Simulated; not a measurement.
**YN: single-point calculation**

- system: YN (Fm-3m, 2 atoms in the cell)
- method: DFT, r2SCAN, plane waves, PAW, no spin polarisation

The structure was built on a prototype by a generator. The geometry comes from this level: r2SCAN. It belongs to a series of runs on one base structure; here: volume -3%. Figures and captions count atoms from 1; the log counts them from 0 in places.

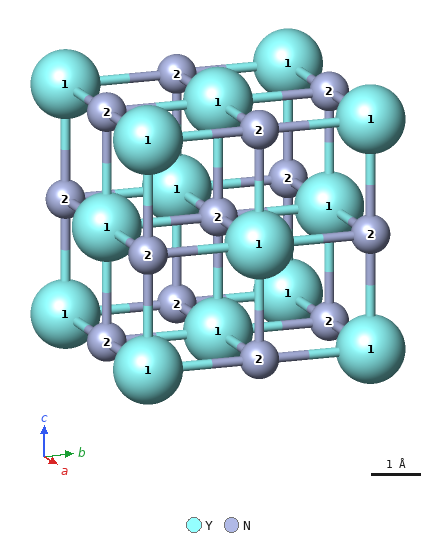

Fig. 1: The structure as given in the input (ball-and-stick view of the cell 4 times as large as that of the calculation, set on its symmetry axes, seen slightly off an axis; atoms are numbered from 1 in the order of the input).

Input
```yaml
crystal:
  lattice:
    - [0.0, 2.4233186947, 2.4233186947]
    - [2.4233186947, 0.0, 2.4233186947]
    - [2.4233186947, 2.4233186947, 0.0]
  atoms:
    - { symbol: "Y", position: [0.0, 0.0, 0.0] }
    - { symbol: "N", position: [0.5, 0.5, 0.5] }
kpoints:
  mp_grid: { grid: [8, 8, 8] }
hamiltonian:
  xc: r2scan
scf:
  occupations: { method: fixed }
  n_extra_bands: 4
output:
  forces: true
  stress: true
  eigenvalues: true
```

Hardware: 2 threads of Arm Neoverse N1, 98 GiB of memory available, shared host.

Launched with:
```bash
dft run input.yaml --threads 2 --pin off --max-ram 2764MiB --backend cpu --events-out ev --progress --plain --runs-dir out
```

The program's output
```
scf.n_extra_bands = 4 over 8 filled bands (N_el = 16.0): the run solves 12 bands
Engine: dft, aarch64-unknown-linux-gnu
Pseudopotentials: kind: paw
Pseudopotential: Y, paw, valence charge 11, recommended cutoff 500 eV (meta_gga), Y.paw
Pseudopotential: N, paw, valence charge 5, recommended cutoff 500 eV (meta_gga), N.paw
Functional definition: r2SCAN
  parameter k0 = 0.174
  parameter k1 = 0.065
  parameter a1 = 4.9479
  exchange = r2scan_x(k0 = k0, k1 = k1, a1 = a1)
  correlation = r2scan_c
Crystal: 2 atoms, lattice volume = 28.462 Å³
Basis set: ecut = 500 eV, 725 PW (Γ), exchange–correlation on 100×100×100 points (64 copies of the dense FFT grid, shifted against one another)
Bands: 12, of which v1, the nominal top of the filled ones, is band 8 counted from 1 (7 counted from 0)
Symmetry: 48 space group operations
Space group: Fm-3m (ITA 225), of the structure as read, at distance tolerance 3.1e-5 Å
k-points: 29 of 512
Non-local potential: Y, projectors of the file, l = 0: 3, l = 1: 2, l = 2: 2, l = 3: 1
Non-local potential: N, projectors of the file, l = 0: 2, l = 1: 2, l = 2: 1
PAW form: soft (Blöchl's): semilocal exchange-correlation on the pseudo side does not see the compensation charge
PAW frozen core: Y, regenerated for the run's functional (the file was generated under x = pbe(κ = 0.804, μ = 0.2195149727645171), c = pbe(β = 0.06672455060314922))
PAW frozen core: N, regenerated for the run's functional (the file was generated under x = pbe(κ = 0.804, μ = 0.2195149727645171), c = pbe(β = 0.06672455060314922))
PAW one-centre angular grid: Y, 590 points (default); XC on 160 Gauss nodes
PAW one-centre angular grid: N, 302 points (default); XC on 160 Gauss nodes
Initial density: superposition of atomic densities (neutral atoms: chi_scale 0, normalization atom), corrected by the library's trained network
Initial wavefunctions: pseudopotential atomic-orbital guess
Functional: x = r2scan, c = r2scan; τ floored in thin density (d = 2e-4 eV/Å³)
SCF iter   1: F=—  HF=-4248.402251 eV  |F-HF|=—  |Δ(HF+E_count)|=         —  Δρ=1.15e-2  dr2=5.38e-2  dr2_τ=9.68e-2  ethr=1.77e-3  ⟨swp⟩=4.0  Hψ=1715  notcnv=0  defer=36
preconditioner: auto → none  [insulator: Δε(μ)=0.670 eV  Ē_g=18.105 eV  n_scr=8 (ndim 8)  ℏωp=26.0 eV  f_vac=0.000  ε∞_Penn≈3.1]
SCF iter   2: F=—  HF=-4248.465117 eV  |F-HF|=—  |Δ(HF+E_count)|=   6.29e-2  Δρ=9.88e-3  dr2=1.94e-2  dr2_τ=5.12e-3  ethr=3.36e-4  ⟨swp⟩=2.0  Hψ=769  notcnv=0  defer=43
SCF iter   3: F=—  HF=-4248.461310 eV  |F-HF|=—  |Δ(HF+E_count)|=   3.81e-3  Δρ=3.35e-3  dr2=2.10e-3  dr2_τ=1.38e-4  ethr=1.21e-4  ⟨swp⟩=2.0  Hψ=506  notcnv=0  defer=48
SCF iter   4: F=—  HF=-4248.461196 eV  |F-HF|=—  |Δ(HF+E_count)|=   1.14e-4  Δρ=1.17e-3  dr2=4.32e-4  dr2_τ=4.30e-5  ethr=1.31e-5  ⟨swp⟩=2.0  Hψ=505  notcnv=0  defer=52
SCF iter   5: F=—  HF=-4248.461121 eV  |F-HF|=—  |Δ(HF+E_count)|=   7.55e-5  Δρ=4.45e-4  dr2=7.04e-5  dr2_τ=1.43e-6  ethr=2.70e-6  ⟨swp⟩=2.0  Hψ=400  notcnv=0  defer=7
SCF iter   6: F=—  HF=-4248.461108 eV  |F-HF|=—  |Δ(HF+E_count)|=   1.31e-5  Δρ=2.52e-5  dr2=1.94e-7  dr2_τ=2.15e-8  ethr=4.40e-7  ⟨swp⟩=2.0  Hψ=431  notcnv=0
SCF iter   7: F=-4248.461108 eV  HF=-4248.461108 eV  |F-HF|=1.16e-9  |Δ(HF+E_count)|=   3.29e-8  Δρ=2.66e-6  dr2=2.15e-9  dr2_τ=4.46e-10  ethr=6.25e-10  ⟨swp⟩=6.1  Hψ=1642  notcnv=0
SCF 1 converged in 7 iterations: F = -4248.461108 eV  dr2 = 2.15e-9
  greatest PAW one-centre occupation: 0.996 electrons in one spin orbital (limit 2), on the Y atom at site 0 (counted from 0), in its partial waves of l = 0
SCF converged after 7 iterations
Free energy (F): -4248.461108 eV
Harris-Foulkes:  -4248.461108 eV  (|F-HF|=1.16e-9)
Internal energy: -4248.461108 eV  (E = F + TS)
E sigma→0 (E₀):  -4248.461108 eV
Fermi energy:    12.207226 eV
--- Per-component energies (eV) ---
  E_band       = -54.317207
  E_kinetic    = 439.424724
  E_local      = -591.456731  (includes V_loc(G=0)·N_el)
  E_nonlocal   = 94.106119
  E_hartree    = 183.006325
  E_xc         = -230.798576
  E_vxc        = -310.799042  (∫ρ·V_xc dr)
  E_paw        = -2970.089758  (= ΣΔE_a)
  E_vpaw       = -68.629436  (= ΣTr[D̂ρ^β])
  E_aug_tail   = 0.000020  (compensation charges beyond the density's cutoff)
  E_vtau       = 17.024654  (kinetic-family band-sum trace: ∫τ·v_τ [+ j·A + Jᵃ·Aᵃ] dr)
  E_ewald      = -1172.469714
  E_core_change = -0.183518  (= ΣΔE_core)
  E_smearing   = -0.000000  (= −TS)
  E_closure    = -0.000000  (closes the sum)
  Σ components = -4248.461108   (vs F -4248.461108, Δ=0.00e0)
--- Forces (eV/Å), atoms counted from 1 ---
  atom   1  Y     -0.00000000     0.00000000    -0.00000000
  atom   2  N      0.00000000    -0.00000000    -0.00000000
  max |Σ_I F_I| component: 1.25e-29 eV/Å
--- Stress (GPa, compression-positive) ---
        5.491962      -0.000000       0.000000
       -0.000000       5.491962       0.000000
       -0.000000      -0.000000       5.491962
  P = ⅓ Tr σ = 5.4920 GPa (54.920 kbar)
--- Band table (eV; the first three rows and the last of 29) ---
  k-point 0: bands = ["-29.8714", "-8.8326", "-8.8326", "-8.8326", "-1.5198", "12.2072", "12.2072", "12.2072", "15.8068", "15.8068", "15.8068", "17.3263"]
  k-point 1: bands = ["-29.8515", "-9.0492", "-8.8451", "-8.8451", "-1.2318", "11.3174", "11.6877", "11.6877", "15.9429", "16.2009", "16.2009", "18.1725"]
  k-point 2: bands = ["-29.8030", "-9.5232", "-8.8752", "-8.8752", "-0.5686", "9.7658", "10.7698", "10.7698", "16.4116", "17.2196", "17.2196", "19.7468"]
  k-point 28: bands = ["-29.6896", "-9.4782", "-9.4782", "-9.3020", "-0.6101", "9.9679", "10.6972", "10.6972", "16.7287", "16.7287", "20.2694", "20.8224"]
```

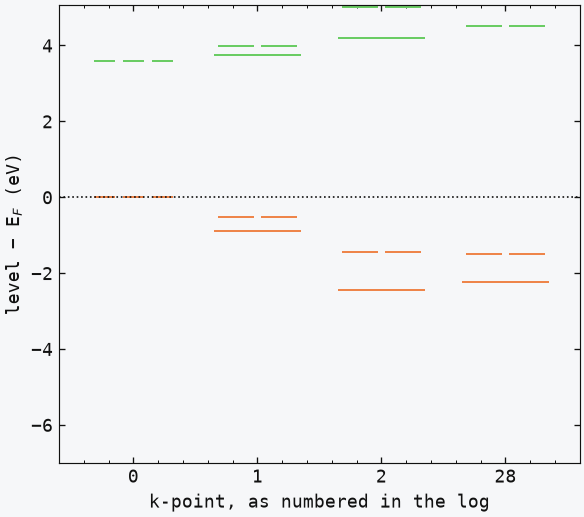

Fig. 2: Kohn–Sham levels near the Fermi level (dotted) at the few k-points that the log prints; levels within 0.02 eV of each other stand side by side. Among these points the highest filled and lowest empty levels are 3.60 eV apart; the gap on the full mesh, 0.53 eV, has an edge at a point that isn't printed.

Results in brief

| quantity | value |
| --- | --- |
| outcome | converged |
| space group (tolerance 0.01 Å) | Fm-3m (225) |
| electrons treated | 16 |
| free energy | −4248.4611 eV |
| Fermi energy | 12.207 eV |
| gap on the k-point mesh | 0.53 eV |
| pressure | 5.49 GPa |
| largest force (length of the vector) | under 0.001 eV/Å |
| wall time | 2.1 s (CPU time 3.8 s) |
| peak memory | 0.33 GiB |

Notes

The cell is under a pressure of 5.5 GPa at this level, so it is not at its equilibrium volume.
